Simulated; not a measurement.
# SbC3: a trial structure relaxed, part 3 of 3

The task: take a trial cell of SbC3 to zero force and stress.

DFT PBE, scalar-relativistic, plane waves, PAW. Earlier steps stand in the parts before.

## Step 4: Relaxation on the finer mesh

The end of the coarse run is made exact in the group found at a tolerance of 0.06 Å and reduced to its primitive cell.

input.yaml

```yaml
crystal:
  lattice:
    - [2.4858767746, 1.435221625, 2.1251232716]
    - [-2.4858767746, 1.435221625, 2.1251232716]
    - [0.0, -2.8704432499, 2.1251232716]
  atoms:
    - { symbol: Sb, position: [0.0, 0.0, 0.0] }
    - { symbol: C, position: [0.5, 0.5, 0.0] }
    - { symbol: C, position: [0.0, 0.5, 0.5] }
    - { symbol: C, position: [0.5, 0.0, 0.5] }
basis:
  ecutwfc: 420
kpoints:
  mp_grid: { grid: [12, 12, 12] }
hamiltonian:
  xc: pbe
scf:
  occupations: { method: gaussian, width: 0.1 }
output:
  forces: true
  stress: true
  eigenvalues: true
  write_density: true
  write_potential: true
  elf: true
  volumetric_format: npy
relax:
  adjacent_minimum: "off"
  f_tol: 0.01
  max_steps: 80
  cell: { stress_tol: 0.05 }
```

The run is started by

```sh
$ dft run input.yaml --threads 1 --pin off --max-ram 2560MiB --backend cpu --events-out ev --progress --plain --runs-dir out
```

Log:

```text
Warning: RAYON_NUM_THREADS=1 ignored (pool sized by the plan → 1); use --threads N
Engine: dft, aarch64-unknown-linux-gnu
Pseudopotentials: kind: paw
Pseudopotential: Sb, paw, valence charge 15, recommended cutoff 420 eV (normal), Sb.paw
Pseudopotential: C, paw, valence charge 4, recommended cutoff 420 eV (normal), C.paw
Functional definition: PBE
  parameter kappa = 0.804
  parameter beta = 0.06672455060314922
  exchange = pbe_x(kappa = kappa, mu = beta*pi^2/3)
  correlation = pbe_c(beta = beta)
Crystal: 4 atoms, lattice volume = 45.492 Å³
Basis set: ecut = 420 eV, 877 PW (Γ), exchange–correlation on 48×48×48 points (8 copies of the dense FFT grid, shifted against one another)
Bands: 18, of which v1, the nominal top of the filled ones, is band 14 counted from 1 (13 counted from 0)
Symmetry: 12 space group operations
Space group: R-3m (ITA 166), of the structure as read, at distance tolerance 3.6e-5 Å
k-points: 189 of 1728
Non-local potential: Sb, projectors of the file, l = 0: 2, l = 1: 2, l = 2: 2, l = 3: 2
Non-local potential: C, projectors of the file, l = 0: 2, l = 1: 2, l = 2: 1
PAW form: soft (Blöchl's): semilocal exchange-correlation on the pseudo side does not see the compensation charge
PAW one-centre angular grid: Sb, 590 points (default); XC on 64 Gauss nodes
PAW one-centre angular grid: C, 110 points (default); XC on 64 Gauss nodes
Initial density: superposition of atomic densities (neutral atoms: chi_scale 0, normalization atom), corrected by the library's trained network
Initial wavefunctions: pseudopotential atomic-orbital guess
Functional: x = pbe(κ = 0.804, μ = 0.2195149727645171), c = pbe(β = 0.06672455060314922)
SCF iter   1: F=—  HF=-7223.527541 eV  |F-HF|=—  |Δ(HF+E_count)|=         —  Δρ=5.74e-3  dr2=9.11e-3  ethr=1.77e-3  ⟨swp⟩=5.5  Hψ=16397  notcnv=0
preconditioner: auto → Kerker (q_TF=auto, 2.501 Å⁻¹)  [metal: Δε(μ)=0.035 eV  Ē_g=8.080 eV  σ=0.100 eV  W_gap=0.19  n_scr=12 (ndim 8)  ℏωp=22.7 eV  f_vac=0.000  D(μ)=1.53/eV (n_scr^D=12)]
SCF iter   2: F=—  HF=-7223.526643 eV  |F-HF|=—  |Δ(HF+E_count)|=   8.98e-4  Δρ=3.44e-3  dr2=3.24e-3  ethr=3.38e-5  ⟨swp⟩=1.9  Hψ=5974  notcnv=0
SCF iter   3: F=—  HF=-7223.526778 eV  |F-HF|=—  |Δ(HF+E_count)|=   1.35e-4  Δρ=5.75e-4  dr2=1.68e-4  ethr=1.20e-5  ⟨swp⟩=2.3  Hψ=4524  notcnv=0
SCF iter   4: F=—  HF=-7223.526774 eV  |F-HF|=—  |Δ(HF+E_count)|=   3.66e-6  Δρ=2.59e-4  dr2=2.97e-5  ethr=6.24e-7  ⟨swp⟩=2.7  Hψ=5942  notcnv=0
SCF iter   5: F=—  HF=-7223.526873 eV  |F-HF|=—  |Δ(HF+E_count)|=   9.92e-5  Δρ=7.87e-5  dr2=1.75e-6  ethr=1.10e-7  ⟨swp⟩=2.0  Hψ=5852  notcnv=0
SCF iter   6: F=—  HF=-7223.526873 eV  |F-HF|=—  |Δ(HF+E_count)|=   3.55e-7  Δρ=1.97e-5  dr2=1.46e-7  ethr=6.47e-9  ⟨swp⟩=2.1  Hψ=5709  notcnv=0
SCF iter   7: F=-7223.526873 eV  HF=-7223.526873 eV  |F-HF|=1.39e-9  |Δ(HF+E_count)|=   4.62e-8  Δρ=2.89e-6  dr2=3.39e-9  ethr=3.70e-10  ⟨swp⟩=8.2  Hψ=20137  notcnv=0
SCF 1 converged in 7 iterations: F = -7223.526873 eV  dr2 = 3.39e-9
relax step   1: F+E_penalty+E_count = -7223.52687308 eV  Δ(F+E_penalty+E_count) = +0.000e0 eV  max|allowed force component| = 7.889e-31 eV/Å  Δτ_max = 0.0000 Å  P = +0.247 GPa  Ω = 45.492 Å³  (7 SCF iters, dr2 threshold 1.00e-7 eV, accepted)
Crystal: 4 atoms, lattice volume = 45.575 Å³
Initial density: handed on by an earlier stage of this run
Initial wavefunctions: those handed on with the density
iter 1 solved again at ethr=1.56e-7 eV; its pass at ethr=3.10e-3 eV (dr2=4.21e-5 eV) is discarded
SCF iter   1: F=—  HF=-7223.528032 eV  |F-HF|=—  |Δ(HF+E_count)|=         —  Δρ=4.29e-4  dr2=5.39e-5  ethr=1.56e-7  ⟨swp⟩=3.4  Hψ=22686  notcnv=0
preconditioner: auto → Kerker (q_TF=auto, 2.500 Å⁻¹)  [metal: Δε(μ)=0.015 eV  Ē_g=8.064 eV  σ=0.100 eV  W_gap=0.08  n_scr=12 (ndim 8)  ℏωp=22.7 eV  f_vac=0.000  D(μ)=1.47/eV (n_scr^D=6)]
SCF iter   2: F=—  HF=-7223.528122 eV  |F-HF|=—  |Δ(HF+E_count)|=   8.98e-5  Δρ=2.50e-4  dr2=1.95e-5  ethr=1.56e-7  ⟨swp⟩=1.0  Hψ=3402  notcnv=0
iter 3 did not close the SCF: its close was put off for the readings that it lacked (scf_convergence_deferred on its scf_iter line)
SCF iter   3: F=-7223.528118 eV  HF=-7223.528118 eV  |F-HF|=1.88e-8  |Δ(HF+E_count)|=   3.88e-6  Δρ=2.90e-5  dr2=2.43e-7  ethr=7.21e-8  ⟨swp⟩=2.4  Hψ=4862  notcnv=0
iter 4 did not close the SCF: its close was put off for the readings that it lacked (scf_convergence_deferred on its scf_iter line)
SCF iter   4: F=-7223.528118 eV  HF=-7223.528118 eV  |F-HF|=1.24e-9  |Δ(HF+E_count)|=   4.50e-8  Δρ=4.65e-6  dr2=9.70e-9  ethr=8.99e-10  ⟨swp⟩=2.3  Hψ=5117  notcnv=0
iter 5 did not close the SCF: its close was put off for the readings that it lacked (scf_convergence_deferred on its scf_iter line)
SCF iter   5: F=-7223.528118 eV  HF=-7223.528118 eV  |F-HF|=3.27e-11  |Δ(HF+E_count)|=  3.33e-10  Δρ=1.37e-6  dr2=1.01e-9  ethr=3.59e-11  ⟨swp⟩=2.1  Hψ=5187  notcnv=0
SCF iter   6: F=-7223.528118 eV  HF=-7223.528118 eV  |F-HF|=2.64e-11  |Δ(HF+E_count)|=  2.32e-10  Δρ=3.97e-7  dr2=9.50e-11  ethr=3.76e-12  ⟨swp⟩=4.1  Hψ=16792  notcnv=0
SCF 2 converged in 6 iterations: F = -7223.528118 eV  dr2 = 9.50e-11
relax step   2: F+E_penalty+E_count = -7223.52811815 eV  Δ(F+E_penalty+E_count) = -1.245e-3 eV  max|allowed force component| = 7.889e-30 eV/Å  Δτ_max = 0.0000 Å  P = -0.008 GPa  Ω = 45.575 Å³  energy of the carried Pulay correction = -1.430e-4 eV  (6 SCF iters, dr2 threshold 4.00e-7 eV, accepted)
Crystal: 4 atoms, lattice volume = 44.868 Å³
Basis set: ecut = 420 eV, 871 PW (Γ), exchange–correlation on 48×48×48 points (8 copies of the dense FFT grid, shifted against one another)
iter 1 solved again at ethr=1.93e-5 eV; its pass at ethr=3.10e-3 eV (dr2=5.21e-3 eV) is discarded
SCF iter   1: F=—  HF=-7223.524986 eV  |F-HF|=—  |Δ(HF+E_count)|=         —  Δρ=4.23e-3  dr2=5.49e-3  ethr=1.93e-5  ⟨swp⟩=2.0  Hψ=22844  notcnv=0
preconditioner: auto → Kerker (q_TF=auto, 2.507 Å⁻¹)  [metal: Δε(μ)=0.019 eV  Ē_g=8.135 eV  σ=0.100 eV  W_gap=0.11  n_scr=12 (ndim 8)  ℏωp=22.9 eV  f_vac=0.000  D(μ)=1.63/eV (n_scr^D=18)]
SCF iter   2: F=—  HF=-7223.524261 eV  |F-HF|=—  |Δ(HF+E_count)|=   7.26e-4  Δρ=2.49e-3  dr2=1.96e-3  ethr=1.93e-5  ⟨swp⟩=1.0  Hψ=3402  notcnv=0
SCF iter   3: F=—  HF=-7223.523935 eV  |F-HF|=—  |Δ(HF+E_count)|=   3.26e-4  Δρ=3.04e-4  dr2=2.12e-5  ethr=7.27e-6  ⟨swp⟩=2.2  Hψ=4911  notcnv=0
SCF iter   4: F=—  HF=-7223.524042 eV  |F-HF|=—  |Δ(HF+E_count)|=   1.07e-4  Δρ=6.84e-5  dr2=1.89e-6  ethr=7.85e-8  ⟨swp⟩=2.0  Hψ=5008  notcnv=0
iter 5 did not close the SCF: its close was put off for the readings that it lacked (scf_convergence_deferred on its scf_iter line)
SCF iter   5: F=-7223.524041 eV  HF=-7223.524041 eV  |F-HF|=2.99e-9  |Δ(HF+E_count)|=   3.92e-7  Δρ=1.38e-5  dr2=6.30e-8  ethr=6.99e-9  ⟨swp⟩=2.0  Hψ=4906  notcnv=0
SCF iter   6: F=-7223.524041 eV  HF=-7223.524041 eV  |F-HF|=9.09e-12  |Δ(HF+E_count)|=   9.17e-9  Δρ=1.93e-6  dr2=1.90e-9  ethr=2.33e-10  ⟨swp⟩=5.9  Hψ=19586  notcnv=0
the search or the solves at the SCF's close seem to have found levels that the self-consistency loop had missed (the run counts 1). By its estimate they hold under 1e-12 electrons; where the run keeps them, the occupations were computed again with them
SCF 3 converged in 6 iterations: F = -7223.524041 eV  dr2 = 1.90e-9
relax step   3: F+E_penalty+E_count = -7223.52404144 eV  Δ(F+E_penalty+E_count) = +4.077e-3 eV  max|allowed force component| = 5.259e-30 eV/Å  Δτ_max = 0.0000 Å  P = +2.042 GPa  Ω = 44.868 Å³  energy of the carried Pulay correction = +1.133e-3 eV  (6 SCF iters, dr2 threshold 4.00e-7 eV, rejected (line search))
[... 13 lines left out ...]
relax step   4: F+E_penalty+E_count = -7223.53093772 eV  Δ(F+E_penalty+E_count) = -2.820e-3 eV  max|allowed force component| = 7.363e-30 eV/Å  Δτ_max = 0.0000 Å  P = +0.078 GPa  Ω = 45.551 Å³  energy of the carried Pulay correction = -8.594e-5 eV  (8 SCF iters, accepted)
[... 11 lines left out ...]
relax step   5: F+E_penalty+E_count = -7223.53101603 eV  Δ(F+E_penalty+E_count) = -7.831e-5 eV  max|allowed force component| = 8.020e-30 eV/Å  Δτ_max = 0.0000 Å  P = +0.005 GPa  Ω = 45.575 Å³  energy of the carried Pulay correction = -1.257e-4 eV  (6 SCF iters, accepted)
[... 10 lines left out ...]
relax step   6: F+E_penalty+E_count = -7223.53165369 eV  Δ(F+E_penalty+E_count) = -6.377e-4 eV  max|allowed force component| = 1.065e-29 eV/Å  Δτ_max = 0.0000 Å  P = +0.013 GPa  Ω = 45.575 Å³  stress off target by 5.98e-2 GPa  SCF on the basis re-selected at this cell (its energy is not comparable with the rows above)  (6 SCF iters)
[... 13 lines left out ...]
relax step   7: F+E_penalty+E_count = -7223.53167042 eV  Δ(F+E_penalty+E_count) = -1.673e-5 eV  max|allowed force component| = 5.896e-30 eV/Å  Δτ_max = 0.0000 Å  P = +0.002 GPa  Ω = 45.579 Å³  energy of the carried Pulay correction = -7.600e-6 eV  (6 SCF iters, accepted)
iter 1 solved again at ethr=9.81e-8 eV; its pass at ethr=3.10e-3 eV (dr2=2.65e-5 eV) is discarded
SCF iter   1: F=—  HF=-7223.531605 eV  |F-HF|=—  |Δ(HF+E_count)|=         —  Δρ=7.06e-6  dr2=2.46e-9  ethr=9.81e-8  ⟨swp⟩=3.2  Hψ=25900  notcnv=0
eigensolver tolerance schedule: the retry pair's looser diagonalisation over-reported the residual by 10770.49 of it (diagonalisation noise at 0.52 of the residual, at the tolerance the schedule requests for it); recorded, not acted on — ethr = c·dr2/N_el stays at c = 1.0e-1
SCF iter   2: F=—  HF=-7223.531703 eV  |F-HF|=—  |Δ(HF+E_count)|=   9.80e-5  Δρ=3.74e-6  dr2=6.93e-10  ethr=9.11e-12  ⟨swp⟩=3.2  Hψ=7872  notcnv=0
SCF iter   3: F=—  HF=-7223.531703 eV  |F-HF|=—  |Δ(HF+E_count)|=   4.84e-9  Δρ=1.25e-6  dr2=7.85e-11  ethr=2.57e-12  ⟨swp⟩=2.0  Hψ=5012  notcnv=0
iter 4 did not close the SCF: its close was put off for the readings that it lacked (scf_convergence_deferred on its scf_iter line)
SCF iter   4: F=-7223.531703 eV  HF=-7223.531703 eV  |F-HF|=9.09e-13  |Δ(HF+E_count)|=  6.07e-10  Δρ=8.95e-8  dr2=1.87e-12  ethr=1.00e-12  ⟨swp⟩=2.0  Hψ=4973  notcnv=0
iter 5 did not close the SCF: its close was put off for the readings that it lacked (scf_convergence_deferred on its scf_iter line)
SCF iter   5: F=-7223.531703 eV  HF=-7223.531703 eV  |F-HF|=9.09e-13  |Δ(HF+E_count)|=  9.09e-13  Δρ=2.74e-8  dr2=1.49e-13  ethr=1.00e-12  ⟨swp⟩=1.0  Hψ=3402  notcnv=0
iter 6 did not close the SCF: its close was put off for the readings that it lacked (scf_convergence_deferred on its scf_iter line)
SCF iter   6: F=-7223.531703 eV  HF=-7223.531703 eV  |F-HF|=6.37e-12  |Δ(HF+E_count)|=  3.64e-12  Δρ=9.77e-9  dr2=2.15e-14  ethr=1.00e-12  ⟨swp⟩=1.0  Hψ=3402  notcnv=0
iter 7 did not close the SCF: its close was put off for the readings that it lacked (scf_convergence_deferred on its scf_iter line)
SCF iter   7: F=-7223.531703 eV  HF=-7223.531703 eV  |F-HF|=9.09e-13  |Δ(HF+E_count)|=  3.64e-12  Δρ=3.38e-9  dr2=3.23e-15  ethr=1.00e-12  ⟨swp⟩=1.0  Hψ=3402  notcnv=0
SCF iter   8: F=-7223.531703 eV  HF=-7223.531703 eV  |F-HF|=9.09e-13  |Δ(HF+E_count)|=  9.09e-13  Δρ=1.34e-9  dr2=4.84e-16  ethr=1.00e-12  ⟨swp⟩=2.8  Hψ=9478  notcnv=0
SCF 8 converged in 8 iterations: F = -7223.531703 eV  dr2 = 4.84e-16
relax step   8: F+E_penalty+E_count = -7223.53170317 eV  Δ(F+E_penalty+E_count) = -3.275e-5 eV  max|allowed force component| = 2.169e-30 eV/Å  Δτ_max = 0.0000 Å  P = +0.002 GPa  Ω = 45.579 Å³  stress off target by 1.26e-2 GPa  SCF on the basis re-selected at this cell (its energy is not comparable with the rows above)  (8 SCF iters)
basis re-selected at this cell: Δ(F+E_penalty+E_count) = -3.275e-5 eV, ΔP = +0.000 GPa vs the last step (what re-selecting the basis moved, of the pressure what is left beyond the Pulay correction that the steps carried, after the strain that the cell walked since its last selection, with what the two solves' SCF thresholds leave and, on support functions, any second-order correction that the steps lacked; it is no measure of the basis error at this ecutwfc). This SCF's stress stands 1.26e-2 GPa from its target on what of the cell is left free (relax.cell.stress_tol is 5.00e-2 GPa) and its largest allowed force component is 2.17e-30 eV/Å (relax.f_tol is 1.00e-2 eV/Å): within both
SCF converged after 8 iterations
Free energy (F): -7223.531703 eV
Harris-Foulkes:  -7223.531703 eV  (|F-HF|=9.09e-13)
Internal energy: -7223.524164 eV  (E = F + TS)
E sigma→0 (E₀):  -7223.527933 eV
Entropy (-TS):   -0.007539 eV (-1.885 meV/atom)
Fermi energy:    11.573210 eV
--- Per-component energies (eV) ---
  E_band       = -85.253418
  E_kinetic    = 440.477516
  E_local      = -1544.274467  (includes V_loc(G=0)·N_el)
  E_nonlocal   = 449.656842
  E_hartree    = 672.059647
  E_xc         = -276.395474
  E_vxc        = -266.660912  (∫ρ·V_xc dr)
  E_paw        = -4868.421703  (= ΣΔE_a)
  E_vpaw       = -508.571694  (= ΣTr[D̂ρ^β])
  E_aug_tail   = 0.000003  (compensation charges beyond the density's cutoff)
  E_ewald      = -2096.626527
  E_smearing   = -0.007539  (= −TS)
  E_closure    = 0.000000  (closes the sum)
  Σ components = -7223.531703   (vs F -7223.531703, Δ=0.00e0)
--- Forces (eV/Å), atoms counted from 1 ---
  atom   1  Sb     0.00000000     0.00000000     0.00000000
  atom   2  C     -0.00000000    -0.00000000     0.00000000
  atom   3  C      0.00000000    -0.00000000    -0.00000000
  atom   4  C      0.00000000     0.00000000     0.00000000
  max |Σ_I F_I| component: 6.90e-31 eV/Å
--- Stress (GPa, compression-positive) ---
       -0.003447      -0.000000      -0.000000
       -0.000000      -0.003447       0.000000
       -0.000000       0.000000       0.012574
  P = ⅓ Tr σ = 0.0019 GPa (0.019 kbar)
--- Band table (eV; the first three rows and the last of 189) ---
  k-point 0: bands = ["-17.8855", "-17.8855", "-17.8326", "-17.8326", "-17.8325", "-4.4231", "4.4366", "4.4366", "6.2273", "6.2280", "6.2280", "7.7059", "12.0596", "12.0631", "12.0631", "14.2203", "14.2203", "14.2251"]
  k-point 1: bands = ["-17.8853", "-17.8827", "-17.8337", "-17.8336", "-17.8325", "-4.3484", "3.8327", "4.4597", "6.2853", "6.3047", "6.3051", "8.3460", "11.9279", "11.9909", "11.9928", "14.0509", "14.1300", "14.1336"]
  k-point 2: bands = ["-17.8848", "-17.8750", "-17.8366", "-17.8365", "-17.8323", "-4.1244", "2.6733", "4.5246", "6.4088", "6.5344", "6.5349", "9.6472", "11.5831", "11.7232", "11.7241", "13.6055", "13.9744", "13.9790"]
  k-point 188: bands = ["-17.8660", "-17.8660", "-17.8659", "-17.8176", "-17.8176", "2.2790", "2.2790", "2.2834", "3.7439", "4.3296", "4.3296", "4.3308", "5.8849", "14.7903", "14.7903", "14.7915", "15.5719", "15.5719"]
--- Relaxed structure (6 steps of the walk, 5 accepted, 2 SCFs on fresh bases) ---
  F+E_penalty+E_count = -7223.53170317 eV   max|allowed force component| = 2.169e-30 eV/Å   (the final SCF, on the basis selected at the relaxed cell)
  cell:  # Å, volume = 45.5793 Å³
    - [2.526160544229422, 1.4584794702432389, 2.061841467577759]
    - [-2.526160544229422, 1.4584794702432389, 2.061841467577759]
    - [5.350475204299303e-34, -2.9169589404379663, 2.0618414676120738]
  atoms:
    - { symbol: Sb, position: [-2.4689221479944887e-35, -3.195249108898132e-35, -2.8320856284956425e-35] }
    - { symbol: C, position: [0.5, 0.5, 5.551115123125783e-17] }
    - { symbol: C, position: [0.0, 0.49999999999999994, 0.5] }
    - { symbol: C, position: [0.49999999999999994, 0.0, 0.5] }
```

Wall time 2.2 min (1 thread of Arm Neoverse N1, shared host); peak memory 0.42 GiB.

The steps of the relaxation:

| step | energy from step 1 (eV/cell) | largest force component (eV/Å) | pressure (GPa) | volume (Å³) |
| --- | --- | --- | --- | --- |
| 1 | 0.0000 | 0.0000 | 0.25 | 45.49 |
| 2 | -0.0012 | 0.0000 | -0.01 | 45.58 |
| 3 | 0.0028 | 0.0000 | 2.04 | 44.87 |
| 4 | -0.0041 | 0.0000 | 0.08 | 45.55 |
| 5 | -0.0041 | 0.0000 | 0.01 | 45.58 |
| 6 | -0.0048 | 0.0000 | 0.01 | 45.58 |
| 7 | -0.0048 | 0.0000 | 0.00 | 45.58 |
| 8 | -0.0048 | 0.0000 | 0.00 | 45.58 |

Step 1 is the start. Steps 6, 8 each repeat the geometry before them on a plane-wave basis chosen anew, so the energy can jump there without any move. Step 3 was tried and not accepted.

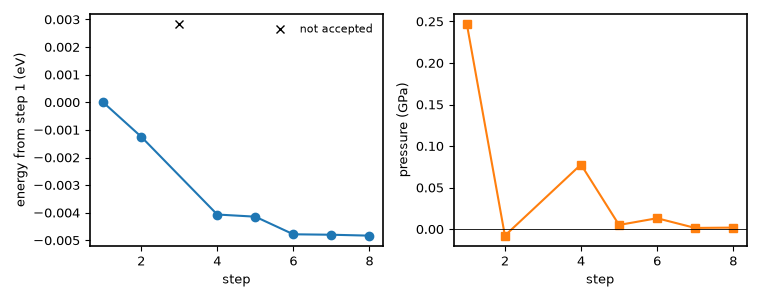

Energy and pressure along the relaxation.

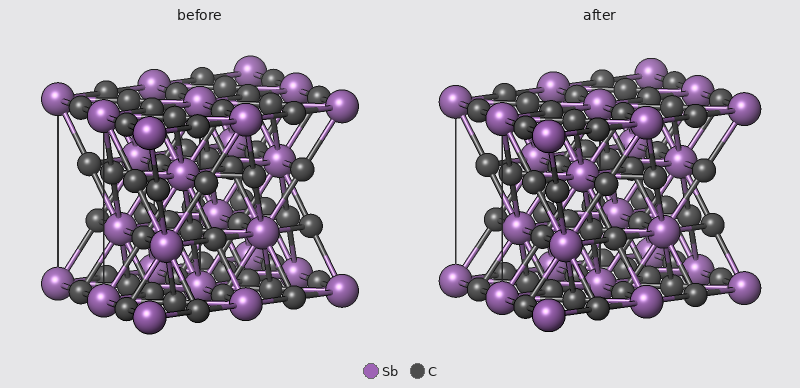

Before and after, at one scale. The change is too small to see at this scale.

Lengths and angles in the start's conventional setting:

|  | before | after | change |
| --- | --- | --- | --- |
| a (Å) | 4.972 | 5.052 | +1.6 % |
| b (Å) | 4.972 | 5.052 | +1.6 % |
| c (Å) | 6.375 | 6.186 | -3.0 % |
| volume (Å³/atom) | 11.37 | 11.39 | +0.2 % |
| shortest distance (Å) | 2.486 | 2.526 | +1.6 % |
| space group (0.01 Å) | R-3m | Pm-3m | changed |

The run keeps the 12 symmetry operations of the start, so it could not have lowered the symmetry.

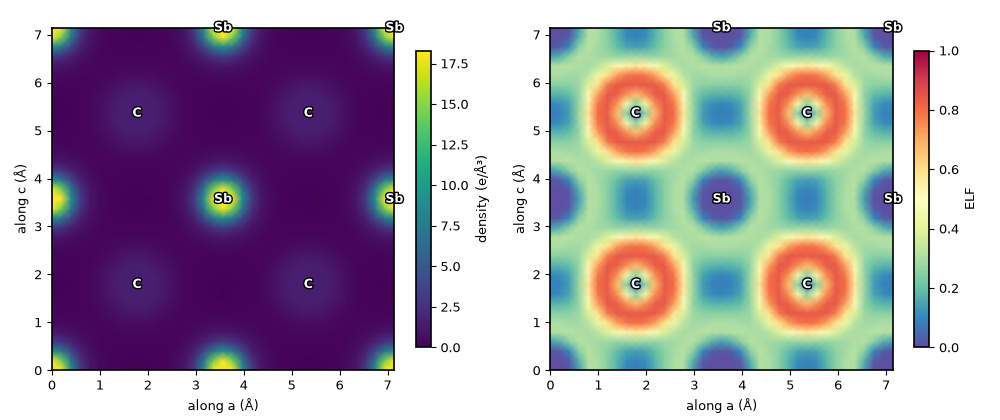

Density (left) and ELF (right) in a lattice plane of the grid's cell (edges 3.57 and 3.57 Å, at 1.000 of the third edge), which holds Sb and C. Only atoms in the plane are labelled; the density scale stops at 18.30 e/Å³. Both are smooth fields of the valence electrons: close to the nuclei they are not physical.

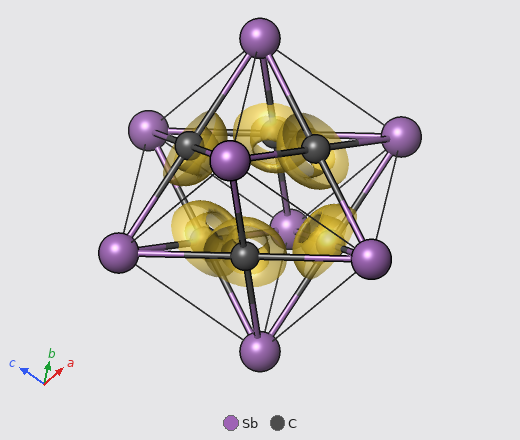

Surface of ELF = 0.78, drawn in one cell.

Maxima of ELF outside the ion cores: 0.84 in the shell around C, 0.7 Å from C.

## Step 5: Changed: mixing.algorithm anderson, mixing.beta 0.05, accuracy medium, ecutwfc left out

input.yaml

```yaml
crystal:
  lattice:
    - [2.5261605442, 1.4584794702, 2.0618414676]
    - [-2.5261605442, 1.4584794702, 2.0618414676]
    - [0.0, -2.9169589404, 2.0618414676]
  atoms:
    - { symbol: Sb, position: [0.0, 0.0, 0.0] }
    - { symbol: C, position: [0.5, 0.5, 0.0] }
    - { symbol: C, position: [0.0, 0.5, 0.5] }
    - { symbol: C, position: [0.5, 0.0, 0.5] }
kpoints:
  mp_grid: { grid: [12, 12, 12] }
hamiltonian:
  xc: pbe
scf:
  occupations: { method: gaussian, width: 0.1 }
  mixing: { algorithm: anderson, beta: 0.05 }
output:
  forces: true
  eigenvalues: true
  stress: true
accuracy: medium
```

The run is started by

```sh
$ dft run input.yaml --threads 1 --pin off --max-ram 2560MiB --backend cpu --events-out ev --progress --plain --runs-dir out
```

Log (excerpt; [...] marks lines left out):

```text
Warning: RAYON_NUM_THREADS=1 ignored (pool sized by the plan → 1); use --threads N
[...]
[... 4 set-up lines as earlier in the session ...]
[...]
Crystal: 4 atoms, lattice volume = 45.579 Å³
[...]
  atom   4  C     -0.00000000     0.00000000     0.00000000
[...]
--- Stress (GPa, compression-positive) ---
       -0.003659      -0.000000      -0.000000
       -0.000000      -0.003659       0.000000
        0.000000       0.000000       0.012366
  P = ⅓ Tr σ = 0.0017 GPa (0.017 kbar)
--- Band table (eV; the first three rows and the last of 189) ---
  k-point 0: bands = ["-17.8853", "-17.8853", "-17.8324", "-17.8324", "-17.8323", "-4.4232", "4.4365", "4.4365", "6.2272", "6.2279", "6.2279", "7.7058", "12.0595", "12.0630", "12.0630", "14.2202", "14.2202", "14.2250"]
[...]
```

It took 17 s on 1 thread of Arm Neoverse N1, shared host; peak memory 0.39 GiB.

| run | ending | energy change | pressure (GPa) | gap (eV) | force (eV/Å) | cycles | time |
| --- | --- | --- | --- | --- | --- | --- | --- |
| step 4 | converged | 0 | 0.0 | 0.00 | 0.00 | - | 2.2 min |
| variant | converged | 0.0 meV/atom | 0.0 | 0.00 | 0.00 | 11 | 17 s |

The changed input (mixing and accuracy level) leaves the energy the same to the digits printed.

## Step 6: What came out

The summary covers parts 1 to 3. Changes of volume or cell count from the first structure of part 1.

```
                              quantity                                                                      value
symmetry at the end (tolerance 0.05 Å)                                                space group Pm-3m (No. 221)
                     conventional cell  a = 3.572 Å, b = 3.572 Å, c = 3.572 Å, α = 90.00°, β = 90.00°, γ = 90.00°
                                volume                                                              11.39 Å³/atom
              energy over the elements                                                              +3.45 eV/atom
                       gap on the mesh                                                               none (metal)
```

In words: The symmetry goes from space group R-3m (No. 166) to space group Pm-3m (No. 221) (read at 0.05 Å; 0.001 Å gives R-3m (No. 166)), and the volume per atom shrinks by 30.9 % from the first guess. With a positive formation energy it can't be a ground state. No finished test with a distortion of lower symmetry is shown, so the end may be a saddle point. Spin-orbit coupling is left out for Sb.
